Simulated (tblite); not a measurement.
**Run report: C3H4F3O (charge −1), molecular dynamics**

C3H4F3O, charge −1, SMILES [O-]CCC(F)(F)F, computed with GFN2-xTB Langevin dynamics, gas phase (tblite 0.8.0).

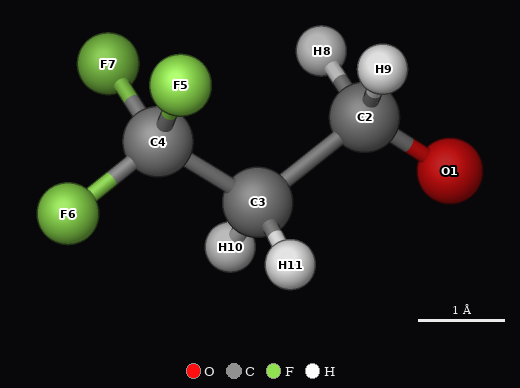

The input geometry (ball-and-stick view, seen at a tilt; atoms are numbered from 1 in the order of the input). Bond lengths as drawn: C–C 1.48 to 1.64 Å, C–F 1.35 to 1.39 Å, C–H 1.09 to 1.14 Å and C–O 1.28 Å.

The input:
```
{"job": {"kind": "md", "xc": "GFN2-xTB", "basis": "xTB", "temperature": 300, "steps": 2000, "every": 50}, "charge": -1, "multiplicity": 1}
O      2.470400    -0.343685    -0.083479
C      1.375282     0.308569     0.055999
C      0.037672    -0.627318    -0.130318
C     -1.237733     0.111230     0.024125
F     -1.420525     0.672993     1.236393
F     -2.363462    -0.680482    -0.135780
F     -1.425630     1.104794    -0.868085
H      1.199872     1.153468    -0.691942
H      1.207995     0.788774     1.078500
H      0.078058    -1.065609    -1.126767
H      0.083494    -1.420064     0.615390
```

The first line tells a small driver script what to run in tblite; the rest is the geometry in Å.

Run as:
```bash
OMP_NUM_THREADS=1 python <driver script> task.json out
```

Log:
```
t/fs     T/K      E/eV
    0.0   263.2   -732.52356
   25.0   221.3   -732.28747
   50.0   236.0   -732.07620
   75.0   283.0   -732.25778
  100.0   250.6   -732.19262
  125.0   295.8   -732.15496
  150.0   253.3   -732.01872
  175.0   416.6   -731.98754
  200.0   630.0   -731.86514
  225.0   532.0   -731.96222
  250.0   469.3   -731.87477
  275.0   423.2   -731.97863
  300.0   665.2   -732.10273
  325.0   467.6   -731.84946
  350.0   417.8   -731.92225
  375.0   406.7   -732.06276
  400.0   354.7   -731.96590
  425.0   380.5   -731.87050
  450.0   298.4   -732.03949
  475.0   439.5   -732.16541
  500.0   342.9   -731.97728
  525.0   353.1   -732.03983
  550.0   294.2   -731.92380
  575.0   296.0   -731.97476
  600.0   358.1   -732.03865
  625.0   473.5   -732.03380
  650.0   548.0   -732.07146
  675.0   473.7   -731.87697
  700.0   349.5   -731.89948
  725.0   317.4   -731.68450
  750.0   506.7   -731.76462
  775.0   455.4   -731.90522
  800.0   330.7   -731.84714
  825.0   221.2   -731.97864
  850.0   379.7   -732.04673
  875.0   408.6   -731.91873
  900.0   525.4   -732.02010
  925.0   344.8   -731.60401
  950.0   423.6   -731.66086
  975.0   408.6   -731.93746
 1000.0   387.6   -731.98978
```

Trajectory as extended XYZ (Å, eV, eV/Å), 9 of the 41 frames kept, from step=0 to step=40:
```
11
Properties=species:S:1:pos:R:3:forces:R:3 step=0 time_fs=0.0 energy=-732.52356 temperature=263.2
O     2.4704   -0.3437   -0.0835    0.0060   0.0043   0.0015
C     1.3753    0.3086    0.0560   -0.0047  -0.0066  -0.0015
C     0.0377   -0.6273   -0.1303   -0.0028  -0.0013   0.0000
C    -1.2377    0.1112    0.0241   -0.0022   0.0012  -0.0007
F    -1.4205    0.6730    1.2364    0.0038   0.0004  -0.0014
F    -2.3635   -0.6805   -0.1358    0.0041  -0.0003   0.0010
F    -1.4256    1.1048   -0.8681    0.0042   0.0000   0.0014
H     1.1999    1.1535   -0.6919   -0.0035  -0.0004  -0.0035
H     1.2080    0.7888    1.0785   -0.0029  -0.0008   0.0031
H     0.0781   -1.0656   -1.1268   -0.0009   0.0020   0.0032
H     0.0835   -1.4201    0.6154   -0.0012   0.0016  -0.0031
11
Properties=species:S:1:pos:R:3:forces:R:3 step=5 time_fs=125.0 energy=-732.15496 temperature=295.8
O     2.4244   -0.5796    0.2289   -0.6048   0.4969   0.2325
C     1.4265    0.2138   -0.0898    0.9313  -1.6391  -0.2598
C     0.0262   -0.6370   -0.2141   -1.1843   0.0641   0.1868
C    -1.2761    0.1715   -0.0385    1.2562  -0.4748   0.1681
F    -1.1920    0.9043    1.0988   -0.6728  -0.5943   0.1851
F    -2.3994   -0.6730    0.0364    0.6151   0.9207   0.1557
F    -1.5904    1.1157   -0.9402   -0.0730  -0.4029  -0.5368
H     1.6184    0.6145   -1.1530   -0.7404   0.6298   0.6857
H     1.1518    0.9800    0.6856    0.3373   0.3870  -0.4497
H     0.0363   -1.1974   -1.1501   -0.1954   0.1505   0.0305
H    -0.0315   -1.3763    0.6161    0.3309   0.4620  -0.3983
11
Properties=species:S:1:pos:R:3:forces:R:3 step=10 time_fs=250.0 energy=-731.87477 temperature=469.3
O     2.3063   -0.8601   -0.8084    0.3917  -1.0914  -0.2602
C     1.4811   -0.1077   -0.2703   -0.8208   2.6392   0.9833
C    -0.1909   -0.6357   -0.3210    2.6704   1.1279  -2.0932
C    -1.2032    0.2840    0.1970   -0.7415   0.5783  -0.7586
F    -1.1525    0.7447    1.4690    0.5612  -0.2229  -0.3485
F    -2.3622   -0.4214    0.1770   -1.3789  -0.0342   0.1683
F    -1.4990    1.4063   -0.5507    0.3811  -0.5831   0.3286
H     1.5416    1.0481   -0.6553   -0.8657  -0.9217  -0.4439
H     1.6016    0.2008    0.8655   -0.1391  -1.0606  -0.2038
H    -0.3579   -1.0433   -1.3775   -0.1479   1.1531   1.2940
H    -0.1929   -1.4714    0.2906    0.0895  -1.5845   1.3340
11
Properties=species:S:1:pos:R:3:forces:R:3 step=15 time_fs=375.0 energy=-732.06276 temperature=406.7
O     2.1106   -0.6937   -0.9617    1.0754  -0.6814  -1.2528
C     1.3388    0.2096   -0.5638   -0.5373   0.5348   0.7916
C    -0.2703   -0.2389   -0.8461   -1.0371   0.3305  -0.6116
C    -1.2195    0.1940    0.2113    1.8072   0.5721   0.5508
F    -0.7935   -0.1207    1.4709    0.2221   0.5709   0.0099
F    -2.4244   -0.3238    0.2332   -1.9604  -0.7802  -0.5944
F    -1.4392    1.5464    0.1540    0.1242  -0.2614   0.3877
H     1.3427    1.2645   -1.0206    0.3104  -0.2276  -0.2169
H     1.5400    0.4012    0.5655   -1.1629   0.2286  -0.2018
H    -0.7685    0.1411   -1.8149    1.1486  -0.3692   1.0598
H    -0.2471   -1.3290   -0.8961    0.0096   0.0829   0.0776
11
Properties=species:S:1:pos:R:3:forces:R:3 step=20 time_fs=500.0 energy=-731.97728 temperature=342.9
O     2.0564   -0.1967   -1.4473    1.5495  -1.3214  -1.5379
C     1.2143    0.5458   -0.9226   -1.1192  -1.0307   2.4437
C    -0.3316   -0.1742   -0.8072    1.2338  -2.6598   0.1371
C    -1.1945    0.0766    0.3643    1.2803  -0.7259  -0.2704
F    -0.7315   -0.5600    1.4700   -0.6070  -0.7336   0.0697
F    -2.5007   -0.2697    0.1282   -0.2315  -0.3015   0.5073
F    -1.2546    1.3148    0.8009   -0.3456   1.7145  -0.0245
H     0.9269    1.4355   -1.4116   -0.1748   2.0695  -0.7321
H     1.4177    0.7148    0.1885   -0.1432   0.6943   0.1343
H    -0.8382    0.0581   -1.7016   -0.7024   0.2495  -0.9693
H    -0.0543   -1.3258   -0.8486   -0.7399   2.0450   0.2421
11
Properties=species:S:1:pos:R:3:forces:R:3 step=25 time_fs=625.0 energy=-732.03380 temperature=473.5
O     1.9055    0.2291   -1.6784   -0.3971   0.0111   1.2380
C     1.2345    0.2158   -0.5669    0.2772   0.5150  -0.4867
C    -0.2606   -0.4525   -0.7675   -1.5965   0.0085  -0.2233
C    -1.1915    0.0304    0.3280    1.5191   0.6384  -0.4940
F    -0.6533   -0.3049    1.5122   -0.3061  -0.5589   0.6566
F    -2.4578   -0.4292    0.3198   -0.3961  -0.3843   0.0046
F    -1.3234    1.3649    0.4434   -0.3091   0.3618  -0.3773
H     1.1445    1.3123    0.0205   -0.6430  -0.9070  -1.1552
H     1.6034   -0.3454    0.3208    0.6259  -0.7336  -0.0489
H    -0.6539   -0.2121   -1.7917    0.3483   0.1681   0.9354
H    -0.3817   -1.5735   -0.6831    0.8774   0.8810  -0.0494
11
Properties=species:S:1:pos:R:3:forces:R:3 step=30 time_fs=750.0 energy=-731.76462 temperature=506.7
O     1.5933    0.5670   -1.2449    0.2570  -0.4256   0.2869
C     1.3002   -0.3673   -0.3742    2.2019   2.2601   0.2915
C    -0.1752   -0.8198   -0.5716   -0.0817   0.8219  -0.1528
C    -1.1066    0.0768    0.2131    0.3415  -0.2544   1.0740
F    -0.8912   -0.2845    1.5593   -0.6665   0.8855  -0.9200
F    -2.4662   -0.0740    0.0430    0.2416  -0.7764  -0.0317
F    -1.0374    1.4227    0.0991    0.7433  -0.8941   0.2296
H     1.5120    0.0302    0.7715   -0.6698  -0.7075  -0.9216
H     2.0382   -1.2798   -0.4210   -0.8856   0.1354  -0.0140
H    -0.2659   -0.5867   -1.6536   -0.4583  -0.8725   0.5912
H    -0.1558   -1.8316   -0.1840   -1.0235  -0.1724  -0.4332
11
Properties=species:S:1:pos:R:3:forces:R:3 step=35 time_fs=875.0 energy=-731.91873 temperature=408.6
O     1.5826    0.1297   -1.1516    0.3774  -0.9293  -0.0604
C     1.3230   -0.7166   -0.1892   -0.8076   2.0543  -0.3091
C    -0.2620   -1.0027   -0.0897   -0.2702  -1.0922  -0.0003
C    -1.0793    0.1902    0.2453    0.1279   0.7903  -1.0736
F    -1.0813    0.3924    1.5976   -0.4388   0.2194  -0.6767
F    -2.3730    0.0005   -0.1840   -0.6098  -0.4376   0.8161
F    -0.8626    1.3794   -0.3384    0.6778   0.0047   0.4944
H     1.4906   -0.2976    0.8012    0.3582   0.8918   1.5416
H     1.8780   -1.6497   -0.0779    0.1387  -1.2484  -0.8379
H    -0.5776   -1.4827   -1.0297   -0.0657   0.4521   0.2542
H    -0.5923   -1.6186    0.7596    0.5120  -0.7050  -0.1484
11
Properties=species:S:1:pos:R:3:forces:R:3 step=40 time_fs=1000.0 energy=-731.98978 temperature=387.6
O     1.8439   -0.1398   -1.1847   -0.4070  -0.7213   1.1473
C     1.2629   -0.8795   -0.2489    1.0774   0.8391  -1.7461
C    -0.2877   -0.8722   -0.2534   -1.3822   0.9505  -1.4876
C    -1.0576    0.2921    0.2323   -1.6122  -0.2295   1.4182
F    -1.2036    0.4260    1.6138    0.7687   0.0187  -0.6607
F    -2.4181    0.0604   -0.0725    0.1573   0.1356  -0.1935
F    -0.8408    1.4922   -0.2373    0.4052   0.3418  -0.0973
H     1.5546   -0.6711    0.8135    0.0809   0.2683   0.2741
H     1.4194   -1.9981   -0.3548    0.4756  -0.2582  -0.1240
H    -0.7911   -0.9713   -1.2609    1.1869  -0.0992   0.2682
H    -0.5862   -1.7218    0.2745   -0.7505  -1.2457   1.2013
```

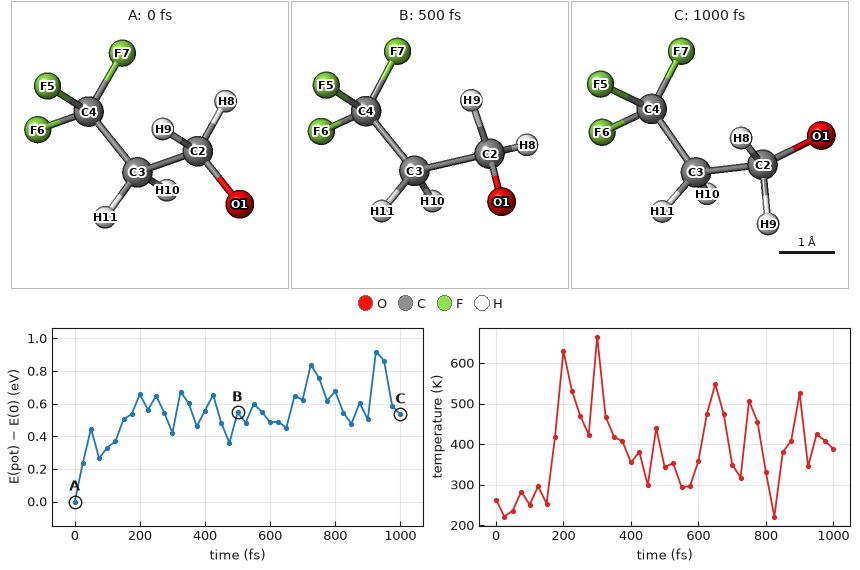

Frames of the molecular dynamics (ball-and-stick, seen at a tilt) above the curves, on which the letters mark them. The trajectory kept here has 41 frames over 1000 fs. The temperature starts at 263 K, ranges from 221 to 665 K and averages 390 K over the second half. The potential energy ends 0.534 eV above its first value. After an unweighted best fit of the last frame on the first, the root-mean-square displacement is 0.88 Å, and H9 has moved furthest (1.55 Å).

Results in brief:

- outcome: finished
- mean temperature over the second half: 390 K
- trajectory: 41 frames kept, 1000 fs
- hardware: 1 CPU thread, shared host
- wall time: 22 s
- peak memory: 0.19 GiB
